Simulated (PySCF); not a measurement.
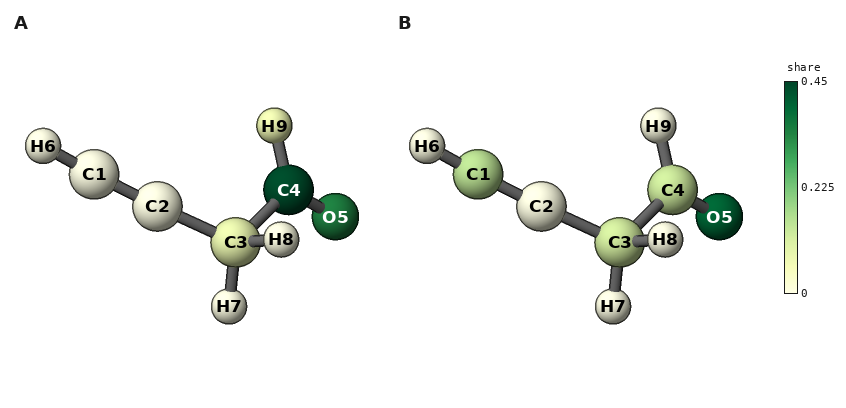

Each panel colours the atoms by their Löwdin share in one orbital (up to four of the largest shares; other atoms are shown as zero). Geometry: a frame of a GFN2-xTB molecular-dynamics simulation, not a minimum. Method: PBE0/def2-SVPD (PySCF 2.14.0).

### The panels show the HOMO, LUMO, in some order. Which is which?

A: LUMO, −1.04 eV; C4 0.43, O5 0.34, C3 0.08, H9 0.07
B: HOMO, −7.60 eV; O5 0.39, C1 0.15, C4 0.13, C3 0.12

Time and hardware: the TDDFT PBE0/def2-SVPD run behind this (9 atoms in its input) took 10 s of wall time on one thread (processor not recorded).
